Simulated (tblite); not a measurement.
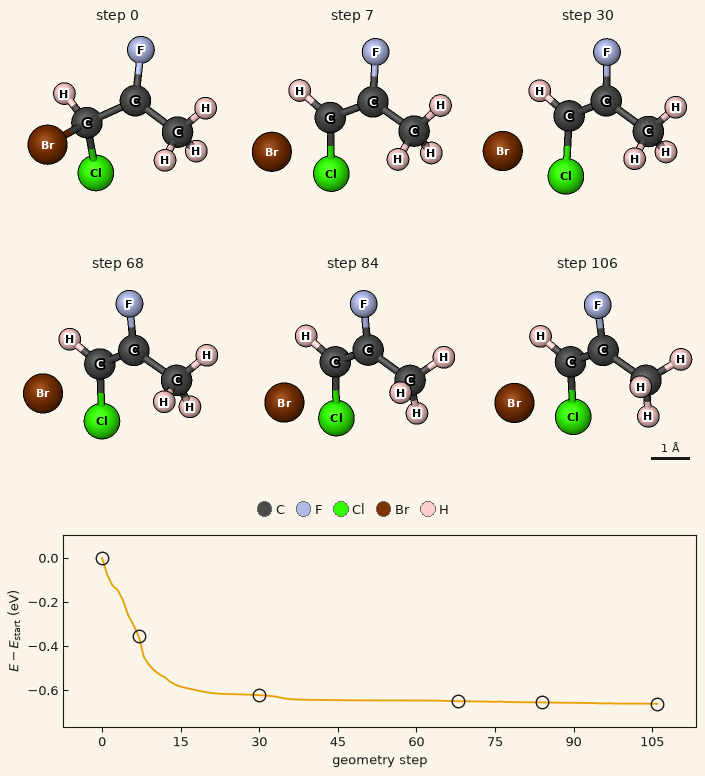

Frames of a relaxation of C$_{3}$H$_{4}$BrClF (multiplicity 2), marked on the history of the run. The picture is a ball-and-stick view, seen from a free direction.

All numbers below come from GFN2-xTB geometry optimisation, gas phase in tblite. 

What happens along the run?

Answer. An H atom moves most after the best rigid fit: 0.73 Å. By element the largest moves are H 0.73 Å, F 0.70 Å, C 0.69 Å, Br 0.69 Å, Cl 0.36 Å. Some distances before and after: Br–C 1.933 → 3.265 Å, Br–Cl 3.043 → 3.909 Å, Br–C 2.803 → 3.230 Å, C–C 1.490 → 1.340 Å. Bonds break: Br–C (1.93 → 3.26 Å). Bond angles that change, for instance: C–C–H 110.2° → 121.5°, C–C–Cl 112.7° → 122.7°, Cl–C–H 107.3° → 115.8°. Groups turn about C–C by about 75°. Over 106 geometry steps the energy falls by 0.660 eV. From step 0 to 7: the Br atom moves most (0.46 Å), energy −0.356 eV. From step 7 to 30: an H atom moves most (0.32 Å), energy −0.266 eV. From step 30 to 68: the Cl atom moves most (0.36 Å), energy −0.027 eV. From step 68 to 84: an H atom moves most (0.33 Å), energy −0.005 eV. From step 84 to 106: an H atom moves most (0.22 Å), energy −0.006 eV.

```csv
step,"E − E(0), eV"
0,0.0000
1,-0.0763
2,-0.1247
3,-0.1460
4,-0.1914
5,-0.2601
6,-0.3028
7,-0.3555
8,-0.4496
9,-0.4854
10,-0.5104
15,-0.5834
20,-0.6087
25,-0.6174
30,-0.6219
35,-0.6372
40,-0.6431
45,-0.6445
50,-0.6454
55,-0.6456
61,-0.6461
66,-0.6479
71,-0.6500
76,-0.6504
81,-0.6542
86,-0.6553
91,-0.6566
96,-0.6595
101,-0.6602
106,-0.6604
```

Time and hardware: the GFN2-xTB geometry optimisation behind this (10 atoms in its input) needed 0.71 s of wall time on one thread of Arm Neoverse V1, with a peak memory of 0.18 GiB. The host was shared with other jobs.
